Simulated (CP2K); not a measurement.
# UPBE/DZVP-MOLOPT-SR-GTH (core potential) run of GeNH3Cl (SMILES [NH2][GeH][Cl])

Aim: the energy change on altering one bond length of GeNH3Cl at UPBE/DZVP-MOLOPT-SR-GTH (core potential), from 2 runs. 

Program for the calculation: CP2K 2026.2.

1 further run of the same task is left out (set aside as unsound or not needed).

### 1 Starting point

GeNH3Cl has 6 atoms, charge 0, and is taken as a doublet. SMILES: `[NH2][GeH][Cl]`. Geometry: relaxed at PBE0-D4/def2-TZVP. This is one conformer, not always the lowest.

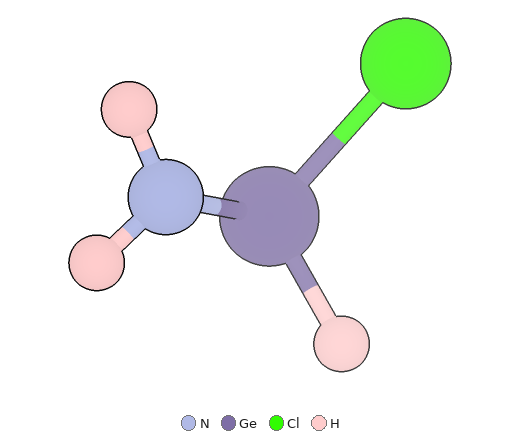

The structure, seen from a chosen angle (nitrogen light blue, germanium purple, chlorine green, hydrogen pink).

### 2 A single-point energy at UPBE/DZVP-MOLOPT-SR-GTH (core potential)

run.inp

```
&GLOBAL
   PROJECT run
   RUN_TYPE ENERGY
   PRINT_LEVEL MEDIUM
&END

&FORCE_EVAL
   METHOD QUICKSTEP
   &DFT
      BASIS_SET_FILE_NAME BASIS_MOLOPT
      POTENTIAL_FILE_NAME GTH_POTENTIALS
      MULTIPLICITY 2
      LSD T
      &QS
         METHOD GPW
         EPS_DEFAULT 1.0E-10
      &END
      &MGRID
         CUTOFF 400
         REL_CUTOFF 50
         NGRIDS 4
      &END
      ! no periodic images
      &POISSON
         PERIODIC NONE
         POISSON_SOLVER MULTIPOLE
      &END
      ! self-consistent field
      &SCF
         SCF_GUESS ATOMIC
         EPS_SCF 1.0E-05
         MAX_SCF 40
         &OT
            MINIMIZER DIIS
            PRECONDITIONER FULL_ALL
         &END
         &OUTER_SCF
            EPS_SCF 1.0E-05
            MAX_SCF 2
         &END
      &END
      ! functional
      &XC
         &XC_FUNCTIONAL PBE
         &END
      &END
      &PRINT
         &MOMENTS
            PERIODIC F
            REFERENCE COM
            MAX_MOMENT 1
         &END
         &MO_CUBES
            NLUMO 2
            NHOMO -1
            WRITE_CUBE F
         &END
         &HIRSHFELD OFF
         &END
      &END
   &END
   &SUBSYS
      ! vacuum box
      &CELL
         ABC 9.2 10.1 9.7
         PERIODIC NONE
      &END
      &COORD
         N     -0.446300     0.317900    -0.788300
         Ge     0.075400    -0.151000     0.908100
         Cl     1.243000    -1.956900     0.623300
         H     -0.984500     1.171200    -0.861400
         H     -0.888700    -0.414300    -1.327200
         H      1.043200     0.969100     1.399300
      &END
      &TOPOLOGY
         &CENTER_COORDINATES
         &END
      &END
      &KIND N
         BASIS_SET DZVP-MOLOPT-SR-GTH-q5
         POTENTIAL GTH-PBE-q5
      &END
      &KIND Ge
         BASIS_SET DZVP-MOLOPT-SR-GTH-q4
         POTENTIAL GTH-PBE-q4
      &END
      &KIND Cl
         BASIS_SET DZVP-MOLOPT-SR-GTH-q7
         POTENTIAL GTH-PBE-q7
      &END
      &KIND H
         BASIS_SET DZVP-MOLOPT-SR-GTH-q1
         POTENTIAL GTH-PBE-q1
      &END
   &END
&END
```

Started as:

```sh
$ OMP_NUM_THREADS=1 cp2k.psmp run.inp > run.out
```

Output:

```text
CP2K| version string:                                       CP2K version 2026.2
[...]
 GLOBAL| Method name                                                        CP2K
[...]
 GLOBAL| Run type                                                         ENERGY
[...]
 DFT| Spin unrestricted (spin-polarized) Kohn-Sham calculation               UKS
 DFT| Multiplicity                                                             2
[...]
 DFT| Charge                                                                   0
[...]
 FUNCTIONAL| PBE:
 QS| Method:                                                                 GPW
[...]
 QS| Density cutoff [a.u.]:                                                200.0
[...]
 QS| Relative density cutoff [a.u.]:                                        25.0
[...]
                             - Atoms:                                          6
[...]
                             - Spherical basis functions:                     54
[...]
 Number of electrons:                                                         10
[...]
     1 OT DIIS     0.15E+00    1.4     0.12219072       -29.1582733985 -2.92E+01
[...]
    18 OT DIIS     0.15E+00    1.6     0.00000686       -30.6092454453 -2.71E-08
  *** SCF run converged in    18 steps ***
[...]
  Overlap energy of the core charge distribution:               0.00000069723992
  Self energy of the core charge distribution:                -71.15417271442701
  Core Hamiltonian energy:                                     18.61079899381624
  Hartree energy:                                              29.60606151218130
  Exchange-correlation energy:                                 -7.67193393411213
  Total energy:                                               -30.60924544530168
[...]
                     Mulliken Population Analysis
 #  Atom  Element  Kind  Atomic population (alpha,beta) Net charge  Spin moment
       1     N        1         2.789218     2.585591    -0.374809     0.203627
       2     Ge       2         2.116080     1.516283     0.367637     0.599797
       3     Cl       3         3.693087     3.603796    -0.296883     0.089292
       4     H        4         0.441941     0.448152     0.109907    -0.006212
       5     H        4         0.437595     0.443255     0.119151    -0.005660
       6     H        4         0.522079     0.402923     0.074998     0.119156
 # Total charge and spin       10.000000     9.000000    -0.000000     1.000000
[...]
  Dipole moment [Debye]
    X= -0.2120735E+01 Y=  0.1991646E+01 Z= -0.1881023E+00  Total=      2.9153996
[...]
 HOMO - LUMO gap [eV] :    3.199942
 ENERGY| Total FORCE_EVAL ( QS ) energy [hartree]            -30.609245445301681
[...]
```

Wall time 30 s (1 thread of Arm Neoverse V2, shared host); peak memory 0.94 GiB.

### 3 The distorted shape, same level

job.inp

```
&GLOBAL
  PROJECT job
  RUN_TYPE ENERGY
  PRINT_LEVEL MEDIUM
&END

&FORCE_EVAL
  METHOD Quickstep
  &DFT
    BASIS_SET_FILE_NAME BASIS_MOLOPT
    POTENTIAL_FILE_NAME GTH_POTENTIALS
    MULTIPLICITY 2
    SPIN_POLARIZED T
    &QS
      METHOD GPW
      EPS_DEFAULT 1.0E-10
    &END
    ! real-space grids
    &MGRID
      CUTOFF 400
      REL_CUTOFF 50
      NGRIDS 4
    &END
    ! no periodic images
    &POISSON
      PERIODIC NONE
      POISSON_SOLVER MULTIPOLE
    &END
    &SCF
      SCF_GUESS ATOMIC
      EPS_SCF 1.0E-05
      MAX_SCF 40
      &OT
        MINIMIZER DIIS
        PRECONDITIONER FULL_ALL
      &END
      &OUTER_SCF
        EPS_SCF 1.0E-05
        MAX_SCF 2
      &END
    &END
    &XC
      &XC_FUNCTIONAL PBE
      &END
    &END
    ! extra output
    &PRINT
      &MOMENTS
        PERIODIC F
        REFERENCE COM
        MAX_MOMENT 1
      &END
      &MO_CUBES
        NLUMO 2
        NHOMO -1
        WRITE_CUBE F
      &END
      &HIRSHFELD OFF
      &END
    &END
  &END
  &SUBSYS
    &CELL
      ABC 9.3 10.1 9.9
      PERIODIC NONE
    &END
    &COORD
      N     -0.313572     0.537573    -0.626620
      Ge     0.208128     0.068673     1.069780
      Cl     1.375728    -1.737227     0.784980
      H     -0.851772     1.390873    -0.699720
      H     -0.888700    -0.414300    -1.327200
      H      1.175928     1.188773     1.560980
    &END
    &TOPOLOGY
      &CENTER_COORDINATES
      &END
    &END
    &KIND N
      BASIS_SET DZVP-MOLOPT-SR-GTH-q5
      POTENTIAL GTH-PBE-q5
    &END
    &KIND Ge
      BASIS_SET DZVP-MOLOPT-SR-GTH-q4
      POTENTIAL GTH-PBE-q4
    &END
    &KIND Cl
      BASIS_SET DZVP-MOLOPT-SR-GTH-q7
      POTENTIAL GTH-PBE-q7
    &END
    &KIND H
      BASIS_SET DZVP-MOLOPT-SR-GTH-q1
      POTENTIAL GTH-PBE-q1
    &END
  &END
&END
```

Started as:

```sh
$ OMP_NUM_THREADS=1 cp2k.psmp job.inp > job.out
```

Output:

```text
CP2K| version string:                                       CP2K version 2026.2
[...]
 GLOBAL| Method name                                                        CP2K
[...]
 GLOBAL| Run type                                                         ENERGY
[...]
 DFT| Spin unrestricted (spin-polarized) Kohn-Sham calculation               UKS
 DFT| Multiplicity                                                             2
[...]
 DFT| Charge                                                                   0
[...]
 FUNCTIONAL| PBE:
 QS| Method:                                                                 GPW
[...]
 QS| Density cutoff [a.u.]:                                                200.0
[...]
 QS| Relative density cutoff [a.u.]:                                        25.0
[...]
                             - Atoms:                                          6
[...]
                             - Spherical basis functions:                     54
[...]
 Number of electrons:                                                         10
[...]
     1 OT DIIS     0.15E+00    1.4     0.13616640       -28.9386160900 -2.89E+01
[...]
    23 OT DIIS     0.15E+00    1.5     0.00000787       -30.5702543438 -1.60E-08
  *** SCF run converged in    23 steps ***
[...]
  Overlap energy of the core charge distribution:               0.00000059965035
  Self energy of the core charge distribution:                -71.15417271442701
  Core Hamiltonian energy:                                     18.33237996031223
  Hartree energy:                                              29.82805940964828
  Exchange-correlation energy:                                 -7.57652159895562
  Total energy:                                               -30.57025434377177
[...]
                     Mulliken Population Analysis
 #  Atom  Element  Kind  Atomic population (alpha,beta) Net charge  Spin moment
       1     N        1         2.867094     2.647855    -0.514949     0.219239
       2     Ge       2         2.102248     1.511489     0.386263     0.590758
       3     Cl       3         3.693896     3.606022    -0.299918     0.087874
       4     H        4         0.438276     0.444419     0.117305    -0.006144
       5     H        4         0.376820     0.386607     0.236573    -0.009787
       6     H        4         0.521666     0.403608     0.074726     0.118059
 # Total charge and spin       10.000000     9.000000     0.000000     1.000000
[...]
  Dipole moment [Debye]
    X= -0.2233919E+01 Y=  0.1851004E+01 Z= -0.3681181E+00  Total=      2.9244012
[...]
 HOMO - LUMO gap [eV] :    3.175529
 ENERGY| Total FORCE_EVAL ( QS ) energy [hartree]            -30.570254343771765
[...]
```

It took 38 s on 1 thread of Arm Neoverse V2, shared host; peak memory 0.95 GiB.

### 4 Summary of results

Level: UPBE/DZVP-MOLOPT-SR-GTH (core potential).

| quantity | value |
| --- | --- |
| first shape: total energy | -30.60925 Eh |
| first shape: dipole moment | 2.92 D |
| first shape: HOMO energy (highest over α and β) | -4.79 eV |
| first shape: LUMO energy (lowest over α and β) | -3.46 eV |
| first shape: ⟨S²⟩ | 0.753 |
| distorted shape: total energy | -30.57025 Eh |
| distorted shape: dipole moment | 2.92 D |
| distorted shape: HOMO energy (highest over α and β) | -4.72 eV |
| distorted shape: LUMO energy (lowest over α and β) | -3.39 eV |
| distorted shape: ⟨S²⟩ | 0.753 |
| energy change with the N1–H5 bond stretched from 1.011 to 1.314 Å | 1.061 eV |

With the N1–H5 bond stretched from 1.011 to 1.314 Å the energy rises by 1.06 eV (24 kcal/mol). The first shape isn't relaxed at this level, so the change isn't measured from a minimum.
